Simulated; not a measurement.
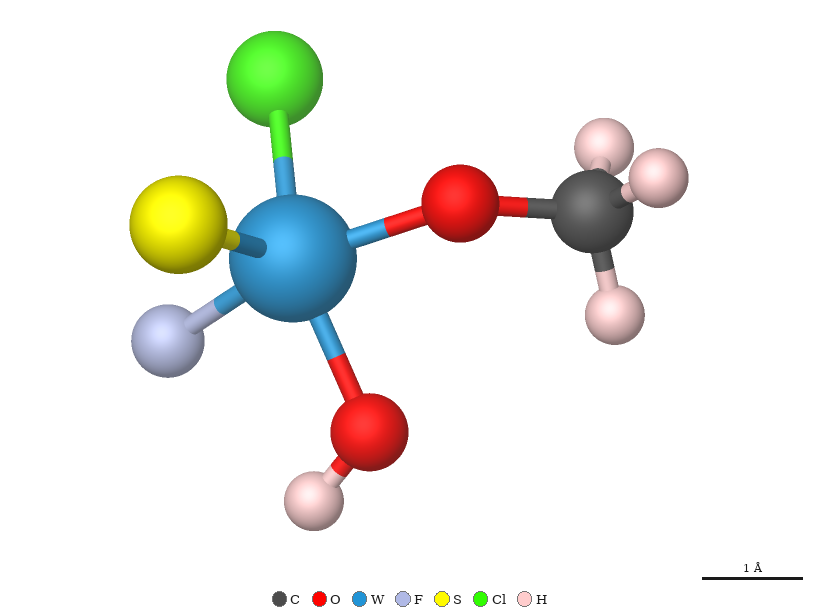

The structure as it stands in the input.

Input file:

```yaml
crystal:
  periodic: [false, false, false]
  atoms:
    - {symbol: C, position_ang: [1.091222, -1.543957, 0.081058]}
    - {symbol: O, position_ang: [0.612576, -0.364640, 0.662722]}
    - {symbol: W, position_ang: [-0.386730, 1.104719, 0.196920]}
    - {symbol: O, position_ang: [-1.711069, -0.172281, -0.295900]}
    - {symbol: F, position_ang: [-1.371621, 2.192188, -0.978242]}
    - {symbol: S, position_ang: [-0.813562, 1.992890, 2.064233]}
    - {symbol: Cl, position_ang: [1.467883, 2.092535, -0.738206]}
    - {symbol: H, position_ang: [0.273365, -2.048957, -0.441629]}
    - {symbol: H, position_ang: [1.889125, -1.304153, -0.628423]}
    - {symbol: H, position_ang: [1.483578, -2.190134, 0.867634]}
    - {symbol: H, position_ang: [-2.469367, 0.184691, -0.769567]}
basis:
  gaussian: {orbitals: def2-SVP}
hamiltonian: {xc: {name: r2SCAN}}
md: {timestep: 0.5 fs, n_steps: 50, ensemble: nvt_nose_hoover, temperature: 1000, initial_velocities: maxwell_boltzmann, seed: 716}
```

Command:

```sh
dft run in.yaml --threads 2 --pin off --events-out ev --progress --plain --max-ram 32768MiB --backend cpu
```

What the program printed (its end):

```
mean field -33085.00533543 eV, -1215.8515202549 hartree, gradient 2.0e-5 eV, S^2 0.000000; 1 other end points of the search recorded, 0 dependent functions left out
the calculation of the forces begins
reference -33085.00535752 eV, -1215.8515210668 hartree; 41, 41 occupied and 103, 103 virtual orbitals, 1531 factors
md step    50: t =    25.00 fs  T =   429.1 K  F+E_penalty+E_count = -33085.00533543 eV  E_kin = 0.499177 eV  conserved = -33084.51902785 eV  (38 SCF iters)
Total energy: -33085.00535752 eV, -1215.8515210668 hartree
Atom 0 at     1.163703    -1.650905     0.004165 Å, force    -0.499638    -0.325896     1.444041 eV/Å
Atom 1 at     0.595182    -0.458756     0.693957 Å, force    -0.078766    -0.783882    -1.423025 eV/Å
Atom 2 at    -0.370008     1.103330     0.183030 Å, force    -2.365234    -2.218015     1.506118 eV/Å
Atom 3 at    -1.867230    -0.096036    -0.187064 Å, force     1.613922    -0.254567     0.992637 eV/Å
Atom 4 at    -1.383553     2.114891    -1.088436 Å, force     0.371859    -0.030314     0.198190 eV/Å
Atom 5 at    -0.770540     2.045194     2.059188 Å, force     0.079329    -0.141648    -0.290822 eV/Å
Atom 6 at     1.387627     2.144283    -0.628716 Å, force     1.877829     0.895511    -0.971066 eV/Å
Atom 7 at     0.460383    -2.195016    -0.770982 Å, force     0.851544     1.176602     1.670583 eV/Å
Atom 8 at     2.031974    -1.244512    -0.528482 Å, force     0.223997    -0.206390    -0.188019 eV/Å
Atom 9 at     1.550323    -2.384868     0.861657 Å, force    -0.992249     1.407252    -1.835606 eV/Å
Atom 10 at    -2.345685     0.250554    -0.921128 Å, force    -1.082594     0.481348    -1.103029 eV/Å
Dipole moment:     0.331486    -0.641124    -0.361529 e Å
```

The calculation finished and met its thresholds.

Timing: the calculation behind this (11 atoms in its input) took 6.2 min of wall time on 2 threads of AMD EPYC 7R13. The host was shared with other jobs. The program was a development build.
